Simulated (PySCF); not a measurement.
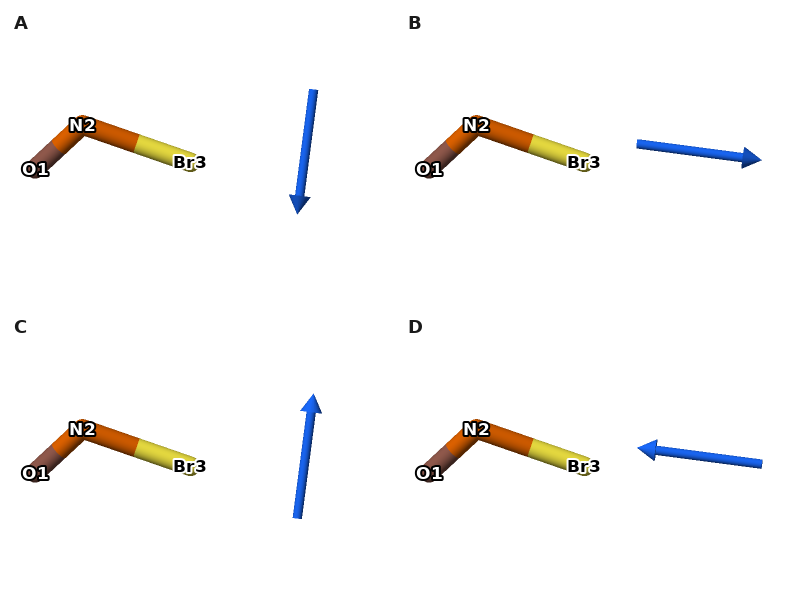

The same molecule four times, each with an arrow. The computed structure is the end point of a GFN2-xTB optimisation. No frequency run is at hand to confirm it as a minimum. Properties computed with ωB97X-D/def2-SVPD, gas phase (PySCF 2.14.0).

**Which arrow points along the dipole moment, from the negative to the positive end?**

D. The dipole moment is 0.72 D; it points from the side of Br3 to the side of O1 (the outermost atoms at the two ends).

The geometry is semi-empirical. Around Br such bond lengths and angles can be off by a tenth of an ångström or more and by several degrees, and values that hang on the shape move with them.

Cost: the TDDFT wB97X-D/def2-SVPD run behind this (3 atoms in its input) took 2.9 s (wall time) on one thread (processor not recorded).
